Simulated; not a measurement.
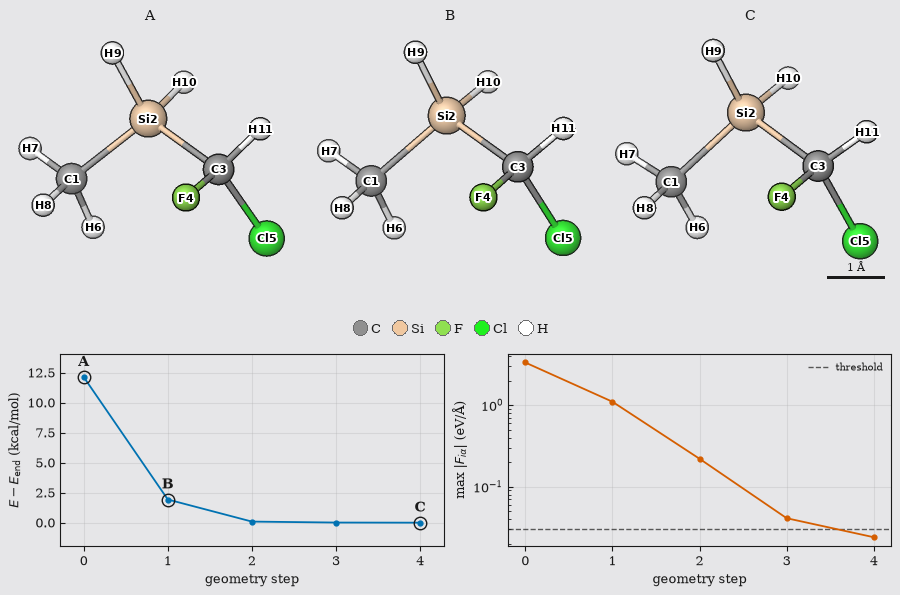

Frames of a relaxation of C2H6ClFSi (coarse preliminary run), marked on the history of the run. The picture is a ball-and-stick view, seen at a tilt.

The start comes from a force field.

Method: RKS PBE-D4/def2-SVP. Settings: force threshold 0.03 eV/Å; at most 200 steps.

### What happens along the run?

The atom that moves furthest after the best rigid fit is Cl5 (0.13 Å). Largest moves by element: Cl 0.13 Å, H 0.12 Å, Si 0.12 Å, F 0.09 Å, C 0.08 Å. Near-neighbour distances that change, for instance: C3–F4 1.299 → 1.379 Å, C1–Si2 1.802 → 1.880 Å, Si2–C3 1.852 → 1.928 Å, C1–H8 1.047 → 1.109 Å. Among the angles between lasting bonds that change: H9–Si2–H10 103.4° → 109.2°, Si2–C3–H11 109.6° → 115.4°, C3–Si2–H9 112.6° → 106.9°. The energy falls by 12.1 kcal/mol in 4 geometry steps. Largest force component: 3.3 eV/Å at the start, 0.024 eV/Å at the end. From step 0 to 1: H9 moves most (0.11 Å), energy −10.2 kcal/mol. From step 1 to 4: Cl and H atoms move most (0.08 Å), energy −1.93 kcal/mol.

The run behind this (11 atoms in its input) took 5.5 s of wall time on 4 threads of Arm Neoverse V2. Launch command: `dft run in.yaml --threads 4 --pin off --events-out ev --progress --plain --max-ram 10444MiB`. The host was shared, and the program was a development build.
